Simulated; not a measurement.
Molecular dynamics of C2H7Al (part 1 of 6)

C2H7Al, computed with RKS r2SCAN/def2-SVP.

It belongs to a series of runs on one base structure; here: dynamics from the start.

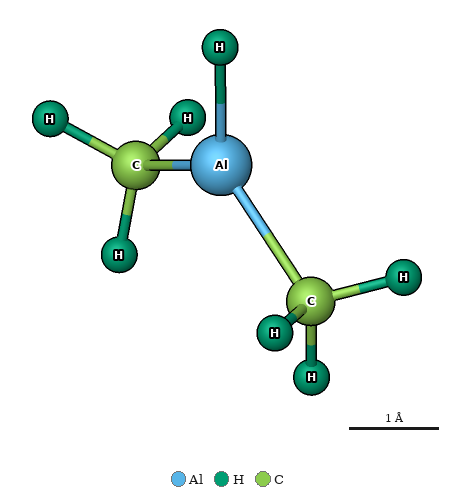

**Figure 1.** The starting structure (ball-and-stick view, seen at a tilt). Sticks mark near contacts. Bond lengths as drawn: Al–C 1.96 Å, Al–H 1.60 Å and C–H 1.10 to 1.11 Å.

Summary:

```csv
quantity,value
outcome,finished
mean temperature over the second half,420 K
trajectory,"250 steps, 62.5 fs"
ensemble,nve
temperature in the input,700.0 K
time step,0.25 fs
potential energy (last step),−8778.9955 eV
mean-field energy (last step),−8778.9955 eV
largest force (length of the vector) (last step),2.020 eV/Å
hardware,"2 threads of Arm Neoverse V2, 24 GiB of memory available, shared host"
wall time,6.1 min (CPU time 12 min)
peak memory,0.13 GiB
```

Remarks:

So short a trajectory is not equilibrated.

Input file:
```yaml
crystal:
  periodic: [false, false, false]
  atoms:
    - { symbol: Al, position_ang: [0.000723, -0.029943, -0.046397] }
    - { symbol: H, position_ang: [-0.008679, -0.150202, 1.547519] }
    - { symbol: C, position_ang: [1.722567, 0.026458, -0.976631] }
    - { symbol: H, position_ang: [2.155461, -0.990845, -1.029803] }
    - { symbol: H, position_ang: [1.655394, 0.395254, -2.013864] }
    - { symbol: H, position_ang: [2.470211, 0.639657, -0.443843] }
    - { symbol: C, position_ang: [-1.717185, 0.017801, -0.984572] }
    - { symbol: H, position_ang: [-2.342181, -0.854006, -0.719552] }
    - { symbol: H, position_ang: [-2.306574, 0.902523, -0.681253] }
    - { symbol: H, position_ang: [-1.629736, 0.043202, -2.083103] }
basis:
  gaussian: { orbitals: def2-SVP }
hamiltonian:
  xc: r2scan
md:
  timestep: 0.25
  n_steps: 250
  ensemble: nve
  temperature: 700.0
  initial_velocities: maxwell_boltzmann
  seed: 746263
  masses: [{ species: H, mass: 10.0 }]
```

Launched with:
```bash
dft run input.yaml --threads 2 --pin off --max-ram 3072MiB --backend cpu --events-out ev --progress --plain --runs-dir out
```

The program's output:
```
Engine: dft, aarch64-unknown-linux-gnu
Functional definition: r2SCAN
  parameter k0 = 0.174
  parameter k1 = 0.065
  parameter a1 = 4.9479
  exchange = r2scan_x(k0 = k0, k1 = k1, a1 = a1)
  correlation = r2scan_c
915 factors; their error is unknown
mean field evaluation 1: about -8767.6593 eV, gradient 6.8e1 eV
mean field evaluation 2: about -8758.4048 eV, gradient 8.4e1 eV
mean field evaluation 4: about -8779.2955 eV, gradient 1.5e0 eV
mean field evaluation 8: about -8779.3094 eV, gradient 6.9e-2 eV
mean field evaluation 16: about -8779.2723 eV, gradient 7.8e-5 eV
mean field -8779.27225516 eV, -322.6323045725 hartree, gradient 7.8e-5 eV, S^2 0.000000; 0 other end points of the search recorded, 0 dependent functions left out
the calculation of the forces begins
reference -8779.27226624 eV, -322.6323049799 hartree; 16, 16 occupied and 65, 65 virtual orbitals, 915 factors
md step     0: t =     0.00 fs  T =   700.0 K  F+E_penalty+E_count = -8779.27225516 eV  E_kin = 0.723856 eV  conserved = -8778.54839916 eV  (25 SCF iters)
these checks for a lower state are left out or cut short: starts, cluster_reference, orbital_swaps, neighbouring_geometries, increment
915 factors; their error is unknown
mean field -8779.27138902 eV, -322.6322727426 hartree, gradient 2.1e-5 eV, S^2 0.000000; 0 other end points of the search recorded, 0 dependent functions left out
the calculation of the forces begins
reference -8779.27140011 eV, -322.6322731501 hartree; 16, 16 occupied and 65, 65 virtual orbitals, 915 factors
md step     1: t =     0.25 fs  T =   699.2 K  F+E_penalty+E_count = -8779.27138902 eV  E_kin = 0.722994 eV  conserved = -8778.54839536 eV  (22 SCF iters)
[... from here on the SCF iterations and repeated set-up lines of each step are left out, up to the last step ...]
md step     2: t =     0.50 fs  T =   696.7 K  F+E_penalty+E_count = -8779.26884230 eV  E_kin = 0.720452 eV  conserved = -8778.54839056 eV  (22 SCF iters)
md step     3: t =     0.75 fs  T =   692.7 K  F+E_penalty+E_count = -8779.26467932 eV  E_kin = 0.716294 eV  conserved = -8778.54838487 eV  (22 SCF iters)
md step     4: t =     1.00 fs  T =   687.2 K  F+E_penalty+E_count = -8779.25897921 eV  E_kin = 0.710601 eV  conserved = -8778.54837843 eV  (22 SCF iters)
md step     5: t =     1.25 fs  T =   680.3 K  F+E_penalty+E_count = -8779.25183378 eV  E_kin = 0.703462 eV  conserved = -8778.54837136 eV  (22 SCF iters)
md step     6: t =     1.50 fs  T =   672.1 K  F+E_penalty+E_count = -8779.24334553 eV  E_kin = 0.694982 eV  conserved = -8778.54836378 eV  (22 SCF iters)
md step     7: t =     1.75 fs  T =   662.7 K  F+E_penalty+E_count = -8779.23362561 eV  E_kin = 0.685270 eV  conserved = -8778.54835590 eV  (22 SCF iters)
md step     8: t =     2.00 fs  T =   652.2 K  F+E_penalty+E_count = -8779.22279174 eV  E_kin = 0.674444 eV  conserved = -8778.54834776 eV  (22 SCF iters)
md step     9: t =     2.25 fs  T =   640.8 K  F+E_penalty+E_count = -8779.21096642 eV  E_kin = 0.662627 eV  conserved = -8778.54833942 eV  (21 SCF iters)
md step    10: t =     2.50 fs  T =   628.5 K  F+E_penalty+E_count = -8779.19827526 eV  E_kin = 0.649944 eV  conserved = -8778.54833105 eV  (22 SCF iters)
md step    11: t =     2.75 fs  T =   615.5 K  F+E_penalty+E_count = -8779.18484522 eV  E_kin = 0.636522 eV  conserved = -8778.54832273 eV  (22 SCF iters)
md step    12: t =     3.00 fs  T =   602.0 K  F+E_penalty+E_count = -8779.17080319 eV  E_kin = 0.622489 eV  conserved = -8778.54831454 eV  (22 SCF iters)
md step    13: t =     3.25 fs  T =   587.9 K  F+E_penalty+E_count = -8779.15627474 eV  E_kin = 0.607968 eV  conserved = -8778.54830655 eV  (22 SCF iters)
md step    14: t =     3.50 fs  T =   573.5 K  F+E_penalty+E_count = -8779.14138281 eV  E_kin = 0.593084 eV  conserved = -8778.54829883 eV  (22 SCF iters)
md step    15: t =     3.75 fs  T =   558.9 K  F+E_penalty+E_count = -8779.12624678 eV  E_kin = 0.577955 eV  conserved = -8778.54829142 eV  (22 SCF iters)
md step    16: t =     4.00 fs  T =   544.2 K  F+E_penalty+E_count = -8779.11098152 eV  E_kin = 0.562697 eV  conserved = -8778.54828445 eV  (22 SCF iters)
md step    17: t =     4.25 fs  T =   529.4 K  F+E_penalty+E_count = -8779.09569631 eV  E_kin = 0.547418 eV  conserved = -8778.54827781 eV  (22 SCF iters)
md step    18: t =     4.50 fs  T =   514.7 K  F+E_penalty+E_count = -8779.08049455 eV  E_kin = 0.532223 eV  conserved = -8778.54827163 eV  (22 SCF iters)
md step    19: t =     4.75 fs  T =   500.2 K  F+E_penalty+E_count = -8779.06547286 eV  E_kin = 0.517207 eV  conserved = -8778.54826592 eV  (22 SCF iters)
md step    20: t =     5.00 fs  T =   485.9 K  F+E_penalty+E_count = -8779.05072065 eV  E_kin = 0.502460 eV  conserved = -8778.54826076 eV  (22 SCF iters)
md step    21: t =     5.25 fs  T =   472.0 K  F+E_penalty+E_count = -8779.03631960 eV  E_kin = 0.488064 eV  conserved = -8778.54825598 eV  (22 SCF iters)
md step    22: t =     5.50 fs  T =   458.5 K  F+E_penalty+E_count = -8779.02234381 eV  E_kin = 0.474092 eV  conserved = -8778.54825181 eV  (26 SCF iters)
md step    23: t =     5.75 fs  T =   445.4 K  F+E_penalty+E_count = -8779.00885909 eV  E_kin = 0.460611 eV  conserved = -8778.54824815 eV  (22 SCF iters)
md step    24: t =     6.00 fs  T =   432.9 K  F+E_penalty+E_count = -8778.99592320 eV  E_kin = 0.447678 eV  conserved = -8778.54824501 eV  (22 SCF iters)
md step    25: t =     6.25 fs  T =   421.0 K  F+E_penalty+E_count = -8778.98358580 eV  E_kin = 0.435343 eV  conserved = -8778.54824238 eV  (22 SCF iters)
md step    26: t =     6.50 fs  T =   409.7 K  F+E_penalty+E_count = -8778.97188854 eV  E_kin = 0.423648 eV  conserved = -8778.54824025 eV  (22 SCF iters)
md step    27: t =     6.75 fs  T =   399.0 K  F+E_penalty+E_count = -8778.96086525 eV  E_kin = 0.412627 eV  conserved = -8778.54823861 eV  (22 SCF iters)
md step    28: t =     7.00 fs  T =   389.0 K  F+E_penalty+E_count = -8778.95054214 eV  E_kin = 0.402305 eV  conserved = -8778.54823742 eV  (22 SCF iters)
md step    29: t =     7.25 fs  T =   379.8 K  F+E_penalty+E_count = -8778.94093813 eV  E_kin = 0.392701 eV  conserved = -8778.54823667 eV  (22 SCF iters)
md step    30: t =     7.50 fs  T =   371.2 K  F+E_penalty+E_count = -8778.93206514 eV  E_kin = 0.383829 eV  conserved = -8778.54823633 eV  (22 SCF iters)
md step    31: t =     7.75 fs  T =   363.3 K  F+E_penalty+E_count = -8778.92392843 eV  E_kin = 0.375692 eV  conserved = -8778.54823639 eV  (22 SCF iters)
md step    32: t =     8.00 fs  T =   356.2 K  F+E_penalty+E_count = -8778.91652702 eV  E_kin = 0.368290 eV  conserved = -8778.54823681 eV  (22 SCF iters)
md step    33: t =     8.25 fs  T =   349.7 K  F+E_penalty+E_count = -8778.90985408 eV  E_kin = 0.361617 eV  conserved = -8778.54823757 eV  (22 SCF iters)
md step    34: t =     8.50 fs  T =   343.9 K  F+E_penalty+E_count = -8778.90389737 eV  E_kin = 0.355659 eV  conserved = -8778.54823864 eV  (22 SCF iters)
md step    35: t =     8.75 fs  T =   338.9 K  F+E_penalty+E_count = -8778.89863959 eV  E_kin = 0.350400 eV  conserved = -8778.54824000 eV  (22 SCF iters)
md step    36: t =     9.00 fs  T =   334.4 K  F+E_penalty+E_count = -8778.89405897 eV  E_kin = 0.345817 eV  conserved = -8778.54824167 eV  (22 SCF iters)
md step    37: t =     9.25 fs  T =   330.6 K  F+E_penalty+E_count = -8778.89012942 eV  E_kin = 0.341886 eV  conserved = -8778.54824354 eV  (22 SCF iters)
md step    38: t =     9.50 fs  T =   327.4 K  F+E_penalty+E_count = -8778.88682118 eV  E_kin = 0.338576 eV  conserved = -8778.54824560 eV  (22 SCF iters)
md step    39: t =     9.75 fs  T =   324.8 K  F+E_penalty+E_count = -8778.88410120 eV  E_kin = 0.335853 eV  conserved = -8778.54824785 eV  (22 SCF iters)
md step    40: t =    10.00 fs  T =   322.7 K  F+E_penalty+E_count = -8778.88193342 eV  E_kin = 0.333683 eV  conserved = -8778.54825027 eV  (22 SCF iters)
md step    41: t =    10.25 fs  T =   321.1 K  F+E_penalty+E_count = -8778.88027920 eV  E_kin = 0.332026 eV  conserved = -8778.54825284 eV  (22 SCF iters)
md step    42: t =    10.50 fs  T =   319.9 K  F+E_penalty+E_count = -8778.87909768 eV  E_kin = 0.330842 eV  conserved = -8778.54825553 eV  (22 SCF iters)
md step    43: t =    10.75 fs  T =   319.2 K  F+E_penalty+E_count = -8778.87834611 eV  E_kin = 0.330088 eV  conserved = -8778.54825833 eV  (22 SCF iters)
md step    44: t =    11.00 fs  T =   318.9 K  F+E_penalty+E_count = -8778.87798018 eV  E_kin = 0.329719 eV  conserved = -8778.54826122 eV  (22 SCF iters)
md step    45: t =    11.25 fs  T =   318.8 K  F+E_penalty+E_count = -8778.87795433 eV  E_kin = 0.329690 eV  conserved = -8778.54826418 eV  (21 SCF iters)
md step    46: t =    11.50 fs  T =   319.1 K  F+E_penalty+E_count = -8778.87822207 eV  E_kin = 0.329955 eV  conserved = -8778.54826719 eV  (26 SCF iters)
md step    47: t =    11.75 fs  T =   319.6 K  F+E_penalty+E_count = -8778.87873626 eV  E_kin = 0.330466 eV  conserved = -8778.54827024 eV  (22 SCF iters)
md step    48: t =    12.00 fs  T =   320.3 K  F+E_penalty+E_count = -8778.87944942 eV  E_kin = 0.331176 eV  conserved = -8778.54827331 eV  (22 SCF iters)
md step    49: t =    12.25 fs  T =   321.1 K  F+E_penalty+E_count = -8778.88031405 eV  E_kin = 0.332038 eV  conserved = -8778.54827639 eV  (22 SCF iters)
md step    50: t =    12.50 fs  T =   322.0 K  F+E_penalty+E_count = -8778.88128294 eV  E_kin = 0.333003 eV  conserved = -8778.54827944 eV  (22 SCF iters)
md step    51: t =    12.75 fs  T =   323.0 K  F+E_penalty+E_count = -8778.88230949 eV  E_kin = 0.334027 eV  conserved = -8778.54828246 eV  (22 SCF iters)
md step    52: t =    13.00 fs  T =   324.0 K  F+E_penalty+E_count = -8778.88334807 eV  E_kin = 0.335063 eV  conserved = -8778.54828542 eV  (22 SCF iters)
md step    53: t =    13.25 fs  T =   325.0 K  F+E_penalty+E_count = -8778.88435440 eV  E_kin = 0.336066 eV  conserved = -8778.54828829 eV  (22 SCF iters)
md step    54: t =    13.50 fs  T =   325.9 K  F+E_penalty+E_count = -8778.88528600 eV  E_kin = 0.336995 eV  conserved = -8778.54829107 eV  (22 SCF iters)
md step    55: t =    13.75 fs  T =   326.7 K  F+E_penalty+E_count = -8778.88610246 eV  E_kin = 0.337809 eV  conserved = -8778.54829370 eV  (22 SCF iters)
md step    56: t =    14.00 fs  T =   327.3 K  F+E_penalty+E_count = -8778.88676616 eV  E_kin = 0.338470 eV  conserved = -8778.54829614 eV  (21 SCF iters)
md step    57: t =    14.25 fs  T =   327.8 K  F+E_penalty+E_count = -8778.88724256 eV  E_kin = 0.338944 eV  conserved = -8778.54829838 eV  (22 SCF iters)
md step    58: t =    14.50 fs  T =   328.0 K  F+E_penalty+E_count = -8778.88750085 eV  E_kin = 0.339200 eV  conserved = -8778.54830038 eV  (22 SCF iters)
md step    59: t =    14.75 fs  T =   328.0 K  F+E_penalty+E_count = -8778.88751445 eV  E_kin = 0.339212 eV  conserved = -8778.54830210 eV  (22 SCF iters)
md step    60: t =    15.00 fs  T =   327.8 K  F+E_penalty+E_count = -8778.88726163 eV  E_kin = 0.338958 eV  conserved = -8778.54830349 eV  (22 SCF iters)
md step    61: t =    15.25 fs  T =   327.3 K  F+E_penalty+E_count = -8778.88672608 eV  E_kin = 0.338422 eV  conserved = -8778.54830452 eV  (22 SCF iters)
md step    62: t =    15.50 fs  T =   326.5 K  F+E_penalty+E_count = -8778.88589753 eV  E_kin = 0.337592 eV  conserved = -8778.54830515 eV  (22 SCF iters)
md step    63: t =    15.75 fs  T =   325.4 K  F+E_penalty+E_count = -8778.88477235 eV  E_kin = 0.336467 eV  conserved = -8778.54830533 eV  (22 SCF iters)
md step    64: t =    16.00 fs  T =   324.0 K  F+E_penalty+E_count = -8778.88335404 eV  E_kin = 0.335049 eV  conserved = -8778.54830504 eV  (22 SCF iters)
md step    65: t =    16.25 fs  T =   322.4 K  F+E_penalty+E_count = -8778.88165369 eV  E_kin = 0.333349 eV  conserved = -8778.54830426 eV  (22 SCF iters)
md step    66: t =    16.50 fs  T =   320.5 K  F+E_penalty+E_count = -8778.87969033 eV  E_kin = 0.331387 eV  conserved = -8778.54830296 eV  (22 SCF iters)
md step    67: t =    16.75 fs  T =   318.3 K  F+E_penalty+E_count = -8778.87749122 eV  E_kin = 0.329190 eV  conserved = -8778.54830113 eV  (22 SCF iters)
md step    68: t =    17.00 fs  T =   316.0 K  F+E_penalty+E_count = -8778.87509195 eV  E_kin = 0.326793 eV  conserved = -8778.54829876 eV  (22 SCF iters)
md step    69: t =    17.25 fs  T =   313.6 K  F+E_penalty+E_count = -8778.87253642 eV  E_kin = 0.324241 eV  conserved = -8778.54829587 eV  (22 SCF iters)
md step    70: t =    17.50 fs  T =   311.0 K  F+E_penalty+E_count = -8778.86987655 eV  E_kin = 0.321584 eV  conserved = -8778.54829249 eV  (26 SCF iters)
md step    71: t =    17.75 fs  T =   308.4 K  F+E_penalty+E_count = -8778.86717187 eV  E_kin = 0.318883 eV  conserved = -8778.54828865 eV  (22 SCF iters)
md step    72: t =    18.00 fs  T =   305.8 K  F+E_penalty+E_count = -8778.86448853 eV  E_kin = 0.316204 eV  conserved = -8778.54828417 eV  (22 SCF iters)
md step    73: t =    18.25 fs  T =   303.3 K  F+E_penalty+E_count = -8778.86189932 eV  E_kin = 0.313620 eV  conserved = -8778.54827960 eV  (22 SCF iters)
md step    74: t =    18.50 fs  T =   300.9 K  F+E_penalty+E_count = -8778.85948105 eV  E_kin = 0.311206 eV  conserved = -8778.54827479 eV  (22 SCF iters)
md step    75: t =    18.75 fs  T =   298.9 K  F+E_penalty+E_count = -8778.85731396 eV  E_kin = 0.309044 eV  conserved = -8778.54826982 eV  (22 SCF iters)
md step    76: t =    19.00 fs  T =   297.1 K  F+E_penalty+E_count = -8778.85547996 eV  E_kin = 0.307215 eV  conserved = -8778.54826487 eV  (22 SCF iters)
md step    77: t =    19.25 fs  T =   295.7 K  F+E_penalty+E_count = -8778.85406047 eV  E_kin = 0.305800 eV  conserved = -8778.54826005 eV  (22 SCF iters)
md step    78: t =    19.50 fs  T =   294.8 K  F+E_penalty+E_count = -8778.85313451 eV  E_kin = 0.304879 eV  conserved = -8778.54825549 eV  (22 SCF iters)
md step    79: t =    19.75 fs  T =   294.5 K  F+E_penalty+E_count = -8778.85277643 eV  E_kin = 0.304525 eV  conserved = -8778.54825135 eV  (22 SCF iters)
md step    80: t =    20.00 fs  T =   294.8 K  F+E_penalty+E_count = -8778.85305364 eV  E_kin = 0.304806 eV  conserved = -8778.54824775 eV  (22 SCF iters)
md step    81: t =    20.25 fs  T =   295.7 K  F+E_penalty+E_count = -8778.85402466 eV  E_kin = 0.305780 eV  conserved = -8778.54824508 eV  (22 SCF iters)
md step    82: t =    20.50 fs  T =   297.4 K  F+E_penalty+E_count = -8778.85573603 eV  E_kin = 0.307493 eV  conserved = -8778.54824299 eV  (22 SCF iters)
md step    83: t =    20.75 fs  T =   299.8 K  F+E_penalty+E_count = -8778.85822180 eV  E_kin = 0.309980 eV  conserved = -8778.54824182 eV  (22 SCF iters)
md step    84: t =    21.00 fs  T =   302.9 K  F+E_penalty+E_count = -8778.86150096 eV  E_kin = 0.313259 eV  conserved = -8778.54824165 eV  (22 SCF iters)
md step    85: t =    21.25 fs  T =   306.9 K  F+E_penalty+E_count = -8778.86557637 eV  E_kin = 0.317334 eV  conserved = -8778.54824256 eV  (22 SCF iters)
md step    86: t =    21.50 fs  T =   311.6 K  F+E_penalty+E_count = -8778.87043385 eV  E_kin = 0.322189 eV  conserved = -8778.54824456 eV  (22 SCF iters)
md step    87: t =    21.75 fs  T =   317.0 K  F+E_penalty+E_count = -8778.87604184 eV  E_kin = 0.327794 eV  conserved = -8778.54824765 eV  (22 SCF iters)
md step    88: t =    22.00 fs  T =   323.1 K  F+E_penalty+E_count = -8778.88235142 eV  E_kin = 0.334100 eV  conserved = -8778.54825180 eV  (22 SCF iters)
md step    89: t =    22.25 fs  T =   329.8 K  F+E_penalty+E_count = -8778.88929700 eV  E_kin = 0.341040 eV  conserved = -8778.54825693 eV  (22 SCF iters)
md step    90: t =    22.50 fs  T =   337.0 K  F+E_penalty+E_count = -8778.89679748 eV  E_kin = 0.348535 eV  conserved = -8778.54826293 eV  (22 SCF iters)
md step    91: t =    22.75 fs  T =   344.7 K  F+E_penalty+E_count = -8778.90475784 eV  E_kin = 0.356488 eV  conserved = -8778.54826968 eV  (22 SCF iters)
md step    92: t =    23.00 fs  T =   352.8 K  F+E_penalty+E_count = -8778.91307131 eV  E_kin = 0.364794 eV  conserved = -8778.54827702 eV  (22 SCF iters)
md step    93: t =    23.25 fs  T =   361.0 K  F+E_penalty+E_count = -8778.92162176 eV  E_kin = 0.373337 eV  conserved = -8778.54828477 eV  (22 SCF iters)
md step    94: t =    23.50 fs  T =   369.4 K  F+E_penalty+E_count = -8778.93028650 eV  E_kin = 0.381994 eV  conserved = -8778.54829274 eV  (26 SCF iters)
md step    95: t =    23.75 fs  T =   377.8 K  F+E_penalty+E_count = -8778.93893924 eV  E_kin = 0.390639 eV  conserved = -8778.54830074 eV  (22 SCF iters)
md step    96: t =    24.00 fs  T =   386.0 K  F+E_penalty+E_count = -8778.94745316 eV  E_kin = 0.399145 eV  conserved = -8778.54830856 eV  (22 SCF iters)
md step    97: t =    24.25 fs  T =   394.0 K  F+E_penalty+E_count = -8778.95570390 eV  E_kin = 0.407388 eV  conserved = -8778.54831601 eV  (22 SCF iters)
md step    98: t =    24.50 fs  T =   401.6 K  F+E_penalty+E_count = -8778.96357265 eV  E_kin = 0.415250 eV  conserved = -8778.54832295 eV  (22 SCF iters)
md step    99: t =    24.75 fs  T =   408.7 K  F+E_penalty+E_count = -8778.97094878 eV  E_kin = 0.422620 eV  conserved = -8778.54832920 eV  (22 SCF iters)
md step   100: t =    25.00 fs  T =   415.2 K  F+E_penalty+E_count = -8778.97773241 eV  E_kin = 0.429398 eV  conserved = -8778.54833461 eV  (22 SCF iters)
md step   101: t =    25.25 fs  T =   421.1 K  F+E_penalty+E_count = -8778.98383654 eV  E_kin = 0.435497 eV  conserved = -8778.54833908 eV  (22 SCF iters)
md step   102: t =    25.50 fs  T =   426.3 K  F+E_penalty+E_count = -8778.98918881 eV  E_kin = 0.440846 eV  conserved = -8778.54834253 eV  (22 SCF iters)
md step   103: t =    25.75 fs  T =   430.7 K  F+E_penalty+E_count = -8778.99373281 eV  E_kin = 0.445388 eV  conserved = -8778.54834491 eV  (22 SCF iters)
md step   104: t =    26.00 fs  T =   434.3 K  F+E_penalty+E_count = -8778.99742890 eV  E_kin = 0.449083 eV  conserved = -8778.54834619 eV  (22 SCF iters)
md step   105: t =    26.25 fs  T =   437.0 K  F+E_penalty+E_count = -8779.00025459 eV  E_kin = 0.451908 eV  conserved = -8778.54834639 eV  (22 SCF iters)
md step   106: t =    26.50 fs  T =   438.9 K  F+E_penalty+E_count = -8779.00220434 eV  E_kin = 0.453859 eV  conserved = -8778.54834550 eV  (22 SCF iters)
md step   107: t =    26.75 fs  T =   440.0 K  F+E_penalty+E_count = -8779.00328918 eV  E_kin = 0.454946 eV  conserved = -8778.54834367 eV  (22 SCF iters)
md step   108: t =    27.00 fs  T =   440.2 K  F+E_penalty+E_count = -8779.00353548 eV  E_kin = 0.455195 eV  conserved = -8778.54834095 eV  (22 SCF iters)
md step   109: t =    27.25 fs  T =   439.7 K  F+E_penalty+E_count = -8779.00298371 eV  E_kin = 0.454646 eV  conserved = -8778.54833741 eV  (22 SCF iters)
md step   110: t =    27.50 fs  T =   438.4 K  F+E_penalty+E_count = -8779.00168687 eV  E_kin = 0.453354 eV  conserved = -8778.54833325 eV  (22 SCF iters)
md step   111: t =    27.75 fs  T =   436.5 K  F+E_penalty+E_count = -8778.99970831 eV  E_kin = 0.451380 eV  conserved = -8778.54832859 eV  (22 SCF iters)
md step   112: t =    28.00 fs  T =   434.0 K  F+E_penalty+E_count = -8778.99711976 eV  E_kin = 0.448796 eV  conserved = -8778.54832355 eV  (22 SCF iters)
md step   113: t =    28.25 fs  T =   431.0 K  F+E_penalty+E_count = -8778.99399902 eV  E_kin = 0.445681 eV  conserved = -8778.54831829 eV  (22 SCF iters)
md step   114: t =    28.50 fs  T =   427.5 K  F+E_penalty+E_count = -8778.99042766 eV  E_kin = 0.442115 eV  conserved = -8778.54831297 eV  (22 SCF iters)
md step   115: t =    28.75 fs  T =   423.7 K  F+E_penalty+E_count = -8778.98648875 eV  E_kin = 0.438181 eV  conserved = -8778.54830782 eV  (22 SCF iters)
md step   116: t =    29.00 fs  T =   419.7 K  F+E_penalty+E_count = -8778.98226421 eV  E_kin = 0.433961 eV  conserved = -8778.54830280 eV  (22 SCF iters)
md step   117: t =    29.25 fs  T =   415.4 K  F+E_penalty+E_count = -8778.97783337 eV  E_kin = 0.429535 eV  conserved = -8778.54829818 eV  (22 SCF iters)
md step   118: t =    29.50 fs  T =   411.0 K  F+E_penalty+E_count = -8778.97327026 eV  E_kin = 0.424976 eV  conserved = -8778.54829395 eV  (26 SCF iters)
```
